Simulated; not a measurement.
**The pair Cl···CH₆Si, charge −1: a pair, distance and angle**

Aim: map the energy of the pair Cl···CH₆Si, charge −1 over two coordinates, and find its wells, ridges and stiffness.

Computed with an electronic-structure code. Level: RKS B3LYP-D4/def2-SVPD.

**1. The system as given**

9 atoms, charge -1, spin multiplicity 1.

Atoms are counted from 1 here; the program's logs count them from 0.

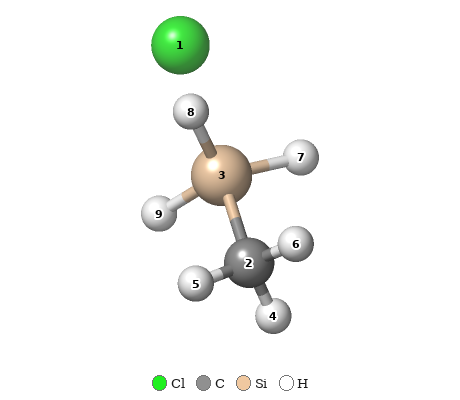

As it starts; chlorine green, carbon grey, silicon light orange, hydrogen white; atoms are numbered from 1 in the order of the file.

Coordinates:

```
Cl   -0.3423    1.3000   -3.2011
C     0.1356   -0.5156    1.2691
Si   -0.0562    0.2140   -0.5266
H    -0.8099   -0.9791    1.6238
H     0.4135    0.2727    2.0013
H     0.9237   -1.2979    1.3090
H    -0.4255   -0.9986   -1.3310
H     1.3098    0.7761   -0.7955
H    -1.1486    1.2285   -0.3489
```

This geometry comes from a loose relaxation at PBE in a small basis, which is not shown.

**2. Geometry optimisation**

File input.yaml:

```yaml
crystal:
  periodic: [false, false, false]
  atoms:
    - { symbol: Cl, position_ang: [-0.342287, 1.299956, -3.201077] }
    - { symbol: C, position_ang: [0.135622, -0.515553, 1.26905] }
    - { symbol: Si, position_ang: [-0.0562, 0.214014, -0.526565] }
    - { symbol: H, position_ang: [-0.809902, -0.979108, 1.623792] }
    - { symbol: H, position_ang: [0.413538, 0.272671, 2.001285] }
    - { symbol: H, position_ang: [0.923688, -1.297924, 1.308968] }
    - { symbol: H, position_ang: [-0.425533, -0.998615, -1.331025] }
    - { symbol: H, position_ang: [1.309812, 0.776055, -0.795486] }
    - { symbol: H, position_ang: [-1.148638, 1.228505, -0.348942] }
total_charge: -1
basis:
  gaussian: { orbitals: def2-SVPD }
hamiltonian:
  xc: { name: B3LYP }
  dispersion: d4
output:
  forces: true
relax:
  f_tol: 0.003
  max_steps: 120
```

Launch:

```
> dft run input.yaml --threads 1 --pin off --max-ram 2560MiB --backend cpu --events-out ev --progress --plain --runs-dir out
```

What it wrote:

```text
Warning: RAYON_NUM_THREADS=1 ignored (pool sized by the plan → 1); use --threads N
The last accepted step is kept in <dir> (removed where the run ends without a failure and the disk answers)
Engine: dft, aarch64-unknown-linux-gnu
Functional definition: B3LYP
  parameter a0 = 0.2
  parameter ax = 0.72
  parameter ac = 0.81
  exchange = (1 - a0 - ax)*slater_x + ax*b88_x + a0*exact_x
  correlation = (1 - ac)*vwn_rpa_c + ac*lyp_c
1066 factors; their error is unknown
mean field evaluation 1: about -21529.2628 eV, gradient 3.0e1 eV
mean field evaluation 2: about -21528.1668 eV, gradient 3.5e1 eV
mean field evaluation 4: about -21531.4963 eV, gradient 6.8e-1 eV
mean field evaluation 8: about -21531.5998 eV, gradient 1.3e-1 eV
mean field -21531.59979155 eV, -791.2716976971 hartree, gradient 1.8e-5 eV, S^2 0.000000; 0 other end points of the search recorded, 0 dependent functions left out
the calculation of the forces begins
reference -21531.60007660 eV, -791.2717081722 hartree; 22, 22 occupied and 97, 97 virtual orbitals, 1066 factors
relax step   1: F+E_penalty+E_count = -21531.88646238 eV  Δ(F+E_penalty+E_count) = +0.000e0 eV  max|allowed force component| = 2.383e-1 eV/Å  Δτ_max = 0.0000 Å  (25 SCF iters, accepted)
these checks for a lower state are left out or cut short: starts, cluster_reference, orbital_swaps, neighbouring_geometries, increment
1066 factors; their error is unknown
mean field evaluation 16: about -21531.5090 eV, gradient 1.4e0 eV
mean field -21531.61426720 eV, -791.2722296671 hartree, gradient 8.4e-6 eV, S^2 0.000000; 0 other end points of the search recorded, 0 dependent functions left out
the calculation of the forces begins
reference -21531.61455166 eV, -791.2722401209 hartree; 22, 22 occupied and 97, 97 virtual orbitals, 1066 factors
relax step   2: F+E_penalty+E_count = -21531.89931362 eV  Δ(F+E_penalty+E_count) = -1.285e-2 eV  max|allowed force component| = 1.431e-1 eV/Å  Δτ_max = 0.0290 Å  (29 SCF iters, accepted)
these checks for a lower state are left out or cut short: starts, cluster_reference, orbital_swaps, neighbouring_geometries, increment
1066 factors; their error is unknown
mean field -21531.62793619 eV, -791.2727319932 hartree, gradient 1.0e-5 eV, S^2 0.000000; 0 other end points of the search recorded, 0 dependent functions left out
the calculation of the forces begins
reference -21531.62821997 eV, -791.2727424220 hartree; 22, 22 occupied and 97, 97 virtual orbitals, 1066 factors
relax step   3: F+E_penalty+E_count = -21531.90807659 eV  Δ(F+E_penalty+E_count) = -8.763e-3 eV  max|allowed force component| = 1.080e-1 eV/Å  Δτ_max = 0.0801 Å  (28 SCF iters, accepted)
these checks for a lower state are left out or cut short: starts, cluster_reference, orbital_swaps, neighbouring_geometries, increment
1066 factors; their error is unknown
mean field evaluation 32: about -21531.6317 eV, gradient 1.3e-1 eV
mean field -21531.63170032 eV, -791.2728703224 hartree, gradient 8.0e-6 eV, S^2 0.000000; 0 other end points of the search recorded, 0 dependent functions left out
the calculation of the forces begins
reference -21531.63198391 eV, -791.2728807444 hartree; 22, 22 occupied and 97, 97 virtual orbitals, 1066 factors
relax step   4: F+E_penalty+E_count = -21531.90945347 eV  Δ(F+E_penalty+E_count) = -1.377e-3 eV  max|allowed force component| = 2.441e-2 eV/Å  Δτ_max = 0.0409 Å  (29 SCF iters, accepted)
these checks for a lower state are left out or cut short: starts, cluster_reference, orbital_swaps, neighbouring_geometries, increment
1066 factors; their error is unknown
mean field -21531.63217730 eV, -791.2728878512 hartree, gradient 8.5e-6 eV, S^2 0.000000; 0 other end points of the search recorded, 0 dependent functions left out
the calculation of the forces begins
reference -21531.63246086 eV, -791.2728982718 hartree; 22, 22 occupied and 97, 97 virtual orbitals, 1066 factors
relax step   5: F+E_penalty+E_count = -21531.90948222 eV  Δ(F+E_penalty+E_count) = -2.875e-5 eV  max|allowed force component| = 9.385e-3 eV/Å  Δτ_max = 0.0063 Å  (30 SCF iters, accepted)
these checks for a lower state are left out or cut short: starts, cluster_reference, orbital_swaps, neighbouring_geometries, increment
1066 factors; their error is unknown
mean field -21531.63214254 eV, -791.2728865738 hartree, gradient 7.1e-5 eV, S^2 0.000000; 0 other end points of the search recorded, 0 dependent functions left out
the calculation of the forces begins
reference -21531.63242612 eV, -791.2728969952 hartree; 22, 22 occupied and 97, 97 virtual orbitals, 1066 factors
relax step   6: F+E_penalty+E_count = -21531.90950290 eV  Δ(F+E_penalty+E_count) = -2.068e-5 eV  max|allowed force component| = 1.546e-3 eV/Å  Δτ_max = 0.0017 Å  (20 SCF iters, accepted)
1066 factors; their error is unknown
mean field evaluation 64: about -21531.6321 eV, gradient 2.9e-5 eV
mean field -21531.63214254 eV, -791.2728865738 hartree, gradient 7.1e-5 eV, S^2 0.000000; 1 other end points of the search recorded, 0 dependent functions left out
the calculation of the forces begins
reference -21531.63242612 eV, -791.2728969952 hartree; 22, 22 occupied and 97, 97 virtual orbitals, 1066 factors
Total energy: -21531.90978648 eV, -791.2830898005 hartree
Atom 0 at    -0.357466     1.358744    -3.344881 Å, force    -0.000030    -0.000157     0.000163 eV/Å
Atom 1 at     0.138825    -0.527313     1.298349 Å, force     0.000240    -0.000491     0.001546 eV/Å
Atom 2 at    -0.051520     0.195686    -0.481864 Å, force     0.000491     0.000688     0.000389 eV/Å
Atom 3 at    -0.800842    -0.987030     1.648923 Å, force     0.000266    -0.000038    -0.000118 eV/Å
Atom 4 at     0.414855     0.256301     2.024315 Å, force    -0.000382    -0.000209    -0.001473 eV/Å
Atom 5 at     0.921520    -1.303966     1.336181 Å, force    -0.000504     0.000269    -0.000347 eV/Å
Atom 6 at    -0.419211    -0.972348    -1.322940 Å, force    -0.000089    -0.000298    -0.000082 eV/Å
Atom 7 at     1.282355     0.768181    -0.797993 Å, force     0.000261     0.000084    -0.000106 eV/Å
Atom 8 at    -1.128415     1.211745    -0.360089 Å, force    -0.000254     0.000152     0.000027 eV/Å
Dipole moment:     0.165087    -0.627537     1.544792 e Å
```

It took 32 s on 1 thread of Arm Neoverse V1, shared host; peak memory 0.23 GiB.

The steps of the relaxation:

```tsv
step	energy from step 1 (eV)	largest force component (eV/Å)
1	0.0000	0.2383
2	-0.0129	0.1431
3	-0.0216	0.1080
4	-0.0230	0.0244
5	-0.0230	0.0094
6	-0.0230	0.0015
```

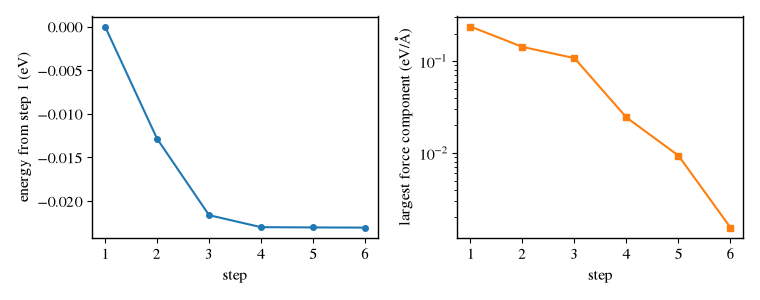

Energy and largest force along the relaxation.

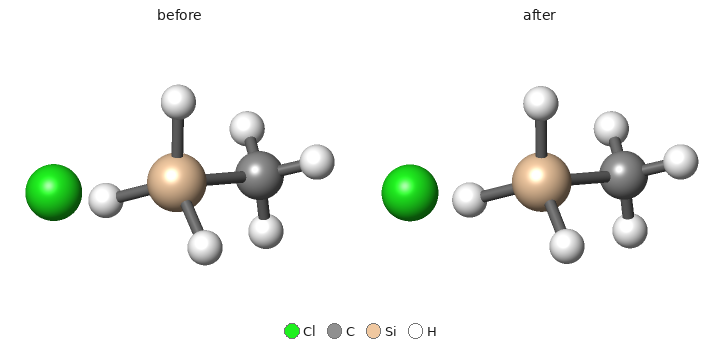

The geometry before (left) and after (right).

Close pairs (by a distance rule), those that changed most:

```tsv
bond	before (Å)	after (Å)	change (Å)
C2–Si3	1.948	1.931	-0.017
Si3–H8	1.501	1.486	-0.016
Si3–H9	1.501	1.486	-0.016
Si3–H7	1.501	1.486	-0.016
C2–H4	1.111	1.103	-0.008
C2–H6	1.111	1.103	-0.008
C2–H5	1.111	1.103	-0.008
```

**3. Reference: CH₆Si by itself, as typed**

File input.yaml:

```yaml
crystal:
  periodic: [false, false, false]
  atoms:
    - { symbol: C, position_ang: [0.138825, -0.527313, 1.298349] }
    - { symbol: Si, position_ang: [-0.05152, 0.195686, -0.481864] }
    - { symbol: H, position_ang: [-0.800842, -0.98703, 1.648923] }
    - { symbol: H, position_ang: [0.414855, 0.256301, 2.024315] }
    - { symbol: H, position_ang: [0.92152, -1.303966, 1.336181] }
    - { symbol: H, position_ang: [-0.419211, -0.972348, -1.32294] }
    - { symbol: H, position_ang: [1.282355, 0.768181, -0.797993] }
    - { symbol: H, position_ang: [-1.128415, 1.211745, -0.360089] }
basis:
  gaussian: { orbitals: def2-SVPD }
hamiltonian:
  xc: { name: B3LYP }
  dispersion: d4
output:
  forces: true
```

Launch:

```
> dft run input.yaml --threads 1 --pin off --max-ram 2560MiB --backend cpu --events-out ev --progress --plain --runs-dir out
```

What it wrote:

```text
Warning: RAYON_NUM_THREADS=1 ignored (pool sized by the plan → 1); use --threads N
Engine: dft, aarch64-unknown-linux-gnu
Functional definition: B3LYP
  parameter a0 = 0.2
  parameter ax = 0.72
  parameter ac = 0.81
  exchange = (1 - a0 - ax)*slater_x + ax*b88_x + a0*exact_x
  correlation = (1 - ac)*vwn_rpa_c + ac*lyp_c
790 factors; their error is unknown
mean field evaluation 1: about -9005.1325 eV, gradient 4.4e1 eV
mean field evaluation 2: about -9001.5719 eV, gradient 5.4e1 eV
mean field evaluation 4: about -9009.8816 eV, gradient 4.9e-1 eV
mean field evaluation 8: about -9009.9203 eV, gradient 3.7e-3 eV
mean field -9009.92028303 eV, -331.1084632580 hartree, gradient 2.8e-5 eV, S^2 0.000000; 0 other end points of the search recorded, 0 dependent functions left out
the calculation of the forces begins
reference -9009.92053111 eV, -331.1084723747 hartree; 13, 13 occupied and 79, 79 virtual orbitals, 790 factors
Total energy: -9010.08515069 eV, -331.1145220328 hartree
Atom 0 at     0.138825    -0.527313     1.298349 Å, force    -0.027758     0.105907    -0.260337 eV/Å
Atom 1 at    -0.051520     0.195686    -0.481864 Å, force     0.174407    -0.660608     1.628036 eV/Å
Atom 2 at    -0.800842    -0.987030     1.648923 Å, force     0.049313     0.043206    -0.062070 eV/Å
Atom 3 at     0.414855     0.256301     2.024315 Å, force    -0.020591    -0.027762    -0.084823 eV/Å
Atom 4 at     0.921520    -1.303966     1.336181 Å, force    -0.049568     0.061558    -0.044493 eV/Å
Atom 5 at    -0.419211    -0.972348    -1.322940 Å, force    -0.030384     0.204793    -0.374684 eV/Å
Atom 6 at     1.282355     0.768181    -0.797993 Å, force    -0.089712     0.144195    -0.393228 eV/Å
Atom 7 at    -1.128415     1.211745    -0.360089 Å, force    -0.005707     0.128711    -0.408401 eV/Å
Dipole moment:     0.002246    -0.008609     0.021136 e Å
```

Wall time 2.2 s (1 thread of Arm Neoverse V1, shared host); peak memory 0.14 GiB.

**4. The part Cl− alone, at the geometry typed**

File input.yaml:

```yaml
crystal:
  periodic: [false, false, false]
  atoms:
    - { symbol: Cl, position_ang: [-0.357466, 1.358744, -3.344881] }
total_charge: -1
basis:
  gaussian: { orbitals: def2-SVPD }
hamiltonian:
  xc: { name: B3LYP }
```

Launch:

```
> dft run input.yaml --threads 1 --pin off --max-ram 2560MiB --backend cpu --events-out ev --progress --plain --runs-dir out
```

What it wrote:

```text
Warning: RAYON_NUM_THREADS=1 ignored (pool sized by the plan → 1); use --threads N
Engine: dft, aarch64-unknown-linux-gnu
Functional definition: B3LYP
  parameter a0 = 0.2
  parameter ax = 0.72
  parameter ac = 0.81
  exchange = (1 - a0 - ax)*slater_x + ax*b88_x + a0*exact_x
  correlation = (1 - ac)*vwn_rpa_c + ac*lyp_c
234 factors; their error is unknown
mean field evaluation 1: about -12518.2240 eV, gradient 3.3e1 eV
mean field evaluation 2: about -12517.7322 eV, gradient 3.7e1 eV
mean field evaluation 4: about -12521.3749 eV, gradient 2.9e-1 eV
mean field evaluation 8: about -12521.4369 eV, gradient 1.0e-5 eV
mean field -12521.43685553 eV, -460.1543171061 hartree, gradient 9.8e-6 eV, S^2 0.000000; 0 other end points of the search recorded, 0 dependent functions left out
reference -12521.43698658 eV, -460.1543219219 hartree; 9, 9 occupied and 18, 18 virtual orbitals, 234 factors
Total energy: -12521.43698658 eV, -460.1543219219 hartree
```

It took 0.18 s on 1 thread of Arm Neoverse V1, shared host; peak memory 0.063 GiB.

**5. Setting up the map**

The axes are (1) distance Si3···Cl1: 11 values from 2.608 to 4.008 Å; (2) turn of Cl1 about Si3: 11 values from −120 to 120 °.

Nothing else is relaxed (both partners rigid). Energies count from the ion and the molecule far apart, frozen as in the relaxed pair, each in its own basis (no counterpoise correction). Points are written as (first, second).

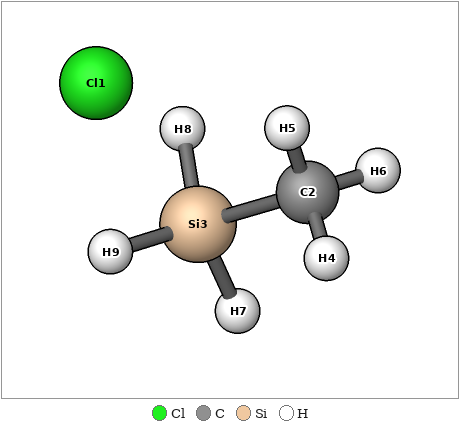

The geometry at (4.008 Å, 48°).

Of the runs on the grid, 3 are shown in the steps below; the others differ only in the two coordinates.

(Continued in part 2 of 2.)
